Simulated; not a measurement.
**CH3Cl2Si···H3Si···H···F: density, localisation and related maps**

Input file:

```
crystal:
  periodic: [false, false, false]
  atoms:
    - {symbol: Si, position_ang: [-0.669033, 0.288378, -0.144190]}
    - {symbol: Si, position_ang: [0.676032, -1.782754, 0.748590]}
    - {symbol: Cl, position_ang: [-0.879896, -1.075849, -1.754929]}
    - {symbol: Cl, position_ang: [-2.593897, 0.366437, 0.531388]}
    - {symbol: C, position_ang: [0.022838, 1.753222, -1.031465]}
    - {symbol: H, position_ang: [0.302767, -0.113351, 1.272653]}
    - {symbol: F, position_ang: [-0.014365, 1.011109, 1.539171]}
    - {symbol: H, position_ang: [1.368987, -1.832613, 2.071179]}
    - {symbol: H, position_ang: [-0.411469, -2.781541, 0.729179]}
    - {symbol: H, position_ang: [1.677684, -1.948483, -0.325666]}
    - {symbol: H, position_ang: [1.086193, 1.588497, -1.227905]}
    - {symbol: H, position_ang: [-0.483508, 1.878070, -1.989697]}
    - {symbol: H, position_ang: [-0.082434, 2.648877, -0.418207]}
basis:
  gaussian: {orbitals: def2-TZVPP}
hamiltonian: {xc: pbe0, dispersion: d4}
output: {orbitals: {seedname: orbitals}}
```

Run with:

```sh
dft run in.yaml --threads 4 --pin off --events-out ev --progress --plain --max-ram 66560MiB --backend cuda --devices 0, --max-vram 37GiB
```

A transition-state structure; geometry: PBE0-D4/def2-TZVP.

All numbers below come from RKS PBE0-D4/def2-TZVPP.

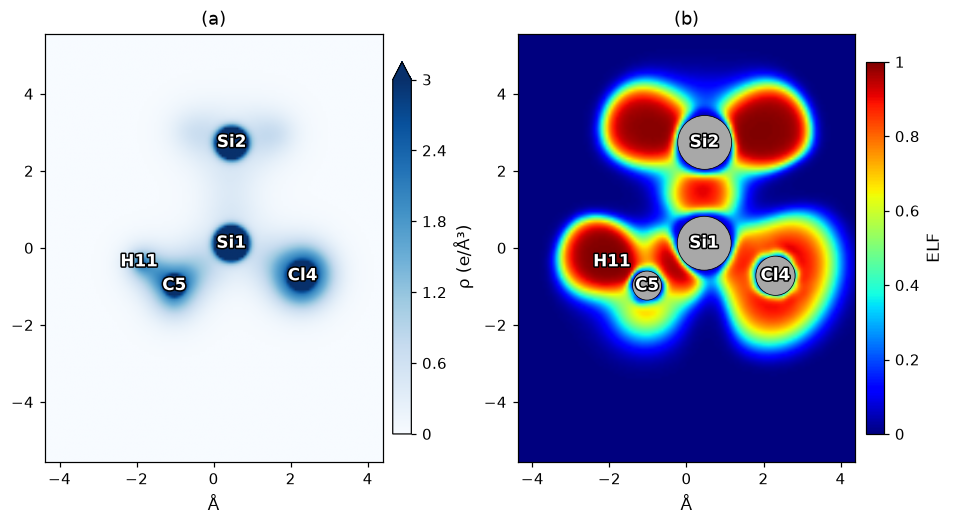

Figure 1. (a) electron density; (b) ELF on the plane of atoms Si1, C5 and H11. Grey discs cover the atomic cores in the ELF map.

What does the map show?

- The section cuts through Si, Cl, C and H sites.
- C–Si (1.85 Å): the density is about 1 e/Å³ at the midpoint; the ELF peaks at about 0.95 between the atoms: a shared electron pair.
- Si–Cl (2.04 Å): ρ is about 0.94 e/Å³ halfway; the ELF peaks at about 0.90 between the atoms: a shared but strongly polarised pair.
- C–H (1.09 Å): the density is about 1.9 e/Å³ at the midpoint; the ELF climbs to about 1 towards the hydrogen, as it does in any bond to H; a covalent bond by its length.
- The ELF also peaks beside Cl4, away from the bonds: lone-pair regions.

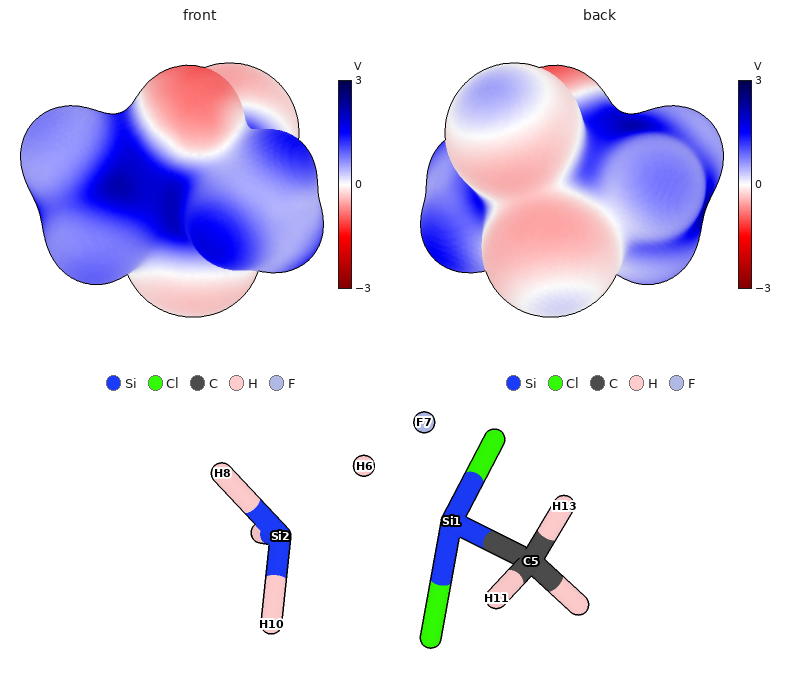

Figure 2. The molecular electrostatic potential painted on the density surface at 0.004 e/bohr³, seen from the front and from behind; red is negative and blue positive. The bare structure is drawn below in the same view.

Describe the electrostatic potential map.

The most negative region (about −1.0 V) lies over F7, the most positive (about +2.1 V) over Si2. Cl4 shows a σ-hole: about +0.5 V at the tip opposite its bond, against about −0.3 V on its flanks.

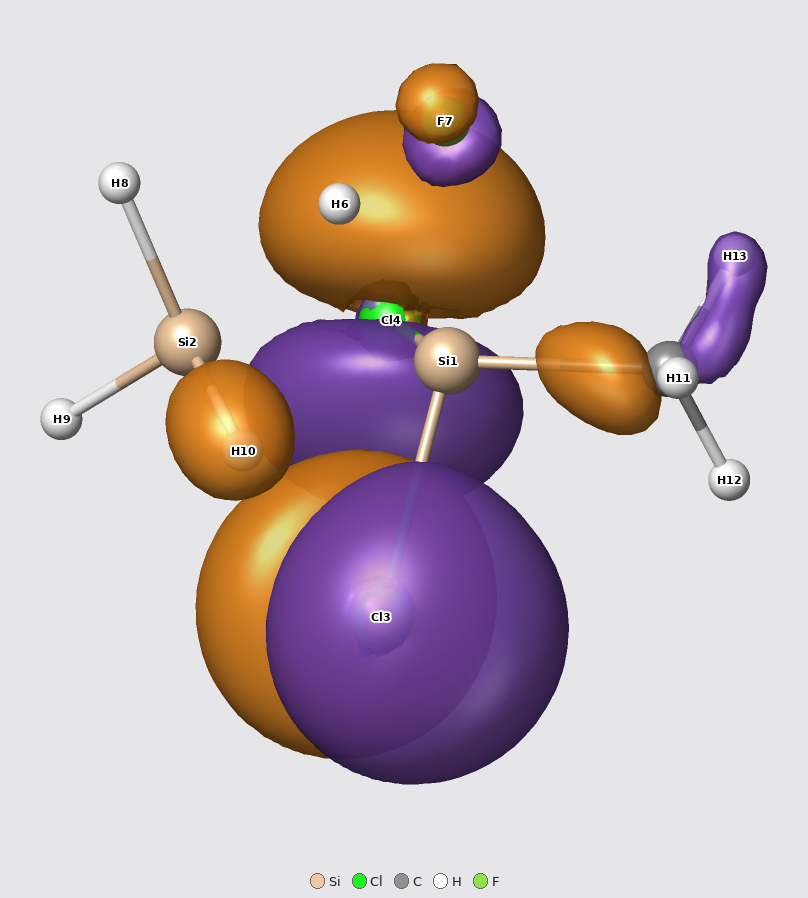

Figure 3. The HOMO−1 at ±0.08 Å⁻³ᐟ² (orange and purple are the two phases), seen at a tilt.

What is the character of this orbital?

It lies mainly on Cl3 (about 55 %) and Cl4 (about 35 %); largely a combination of lone pairs on Cl3 and Cl4. Its energy is −8.81 eV.

Timing: the PBE0-D4/def2-TZVPP run behind this (13 atoms in its input) took 3.8 s (wall time) on one NVIDIA H100 GPU, with 4 threads of AMD EPYC 7R13. The host and GPU were shared with other jobs. The program was a development build.
